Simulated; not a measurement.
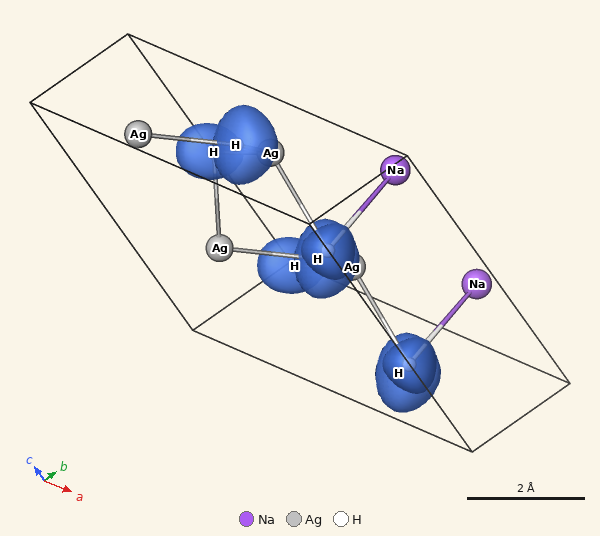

The picture shows: NaAg₂H₃. Isosurface of the ELF at 0.9 (blue), seen slightly off an axis. Only the valence region is drawn (cores and ρ < 0.01 e/Å³ removed). Sticks mark near contacts.

Space group Imm2 (the run itself found P1); a cell that goes back to a database of computed crystals (as listed there, or changed since), not necessarily the ambient phase; started from the NaPr2Se3-71 prototype, which need not be the ambient phase; changed on purpose from its base cell (shaken).

The calculation used an electronic-structure code, DFT, PBEsol, plane waves, PAW.

In a PAW calculation such maps are meaningful between the atoms, not at the nuclei.

### Describe the localisation domains.

The surface consists of six regions around hydrogen nuclei, counted in one cell of 12 atoms. Regions shared between cells count once. Along the contacts the grid gives the following. Ag–H (1.80 Å): the ELF climbs to about 1 towards the hydrogen. Na–H (2.31 Å): the ELF climbs to about 1 towards the hydrogen; a hydride-like H with a filled shell, bound largely ionically.

The PBEsol relaxation behind this (12 atoms in its input) took 3 min of wall time on one NVIDIA H100 GPU, with 2 threads of AMD EPYC 7R13 (Zen 3). The host was shared, so the time is rough. The program was a development build.
